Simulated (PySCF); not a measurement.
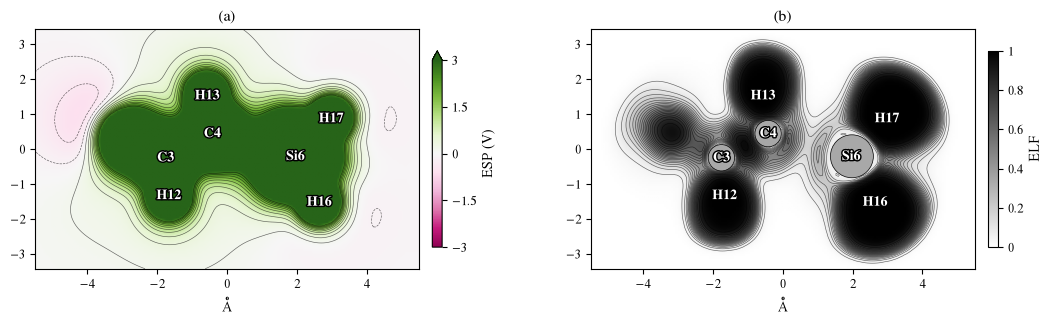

Figure 1: C₆H₁₂Si (SMILES C1CC1C1C[SiH2]C1). (a) electrostatic potential; (b) electron localisation function on the plane of atoms H16, Si6 and H17. Grey discs cover the atomic cores in the ELF map.

Geometry: GFN2-xTB.

The calculation used PBE0/def2-SVPD, SCF density, gas phase in PySCF 2.14.0.

Input

```
{"job": {"kind": "uv", "xc": "PBE0", "basis": "def2-SVPD", "nstates": 6, "ntriplets": 2}, "charge": 0, "multiplicity": 1}
C      2.295242    -0.503630     0.268615
C      2.176886     0.747572    -0.547507
C      1.017162    -0.198640    -0.454334
C     -0.217743     0.185092     0.314462
C     -1.269293     0.953649    -0.522352
Si    -2.669713    -0.166150     0.133004
C     -1.081587    -1.019354     0.762112
H      2.922839    -1.300487    -0.101323
H      2.304045    -0.410391     1.344262
H      2.722999     0.808407    -1.476803
H      2.105509     1.690664    -0.026832
H      0.804191    -0.793773    -1.336212
H      0.072846     0.779241     1.183975
H     -1.078701     0.846779    -1.589061
H     -1.306911     2.019176    -0.308647
H     -3.477613    -0.884463    -0.852678
H     -3.517497     0.427669     1.168252
H     -0.996508    -1.250952     1.821314
H     -0.815957    -1.921158     0.212290
```

Run with:

```sh
OMP_NUM_THREADS=1 python probes_run.py task.json out
```

Describe what can be read from this map.

Answer. Atoms in the plane: C, Si and H. C–C (1.50 Å): the ELF peaks at about 0.95 between the atoms: a shared electron pair. C–H (1.09 Å): the ELF climbs to about 1 towards the hydrogen, as it does in any bond to H (an ordinary covalent bond to hydrogen). Si–H (1.46 Å): the ELF climbs to about 1 towards the hydrogen. Outside the dense part of the molecule the potential is most negative (−0.6 V) near C1, which lies off the plane.

Timing: the TDDFT PBE0/def2-SVPD run behind this (19 atoms in its input) needed 49 s (wall time) on one thread of Arm Neoverse V1, with a peak memory of 0.99 GiB. The host was shared with other jobs, which can slow a run.
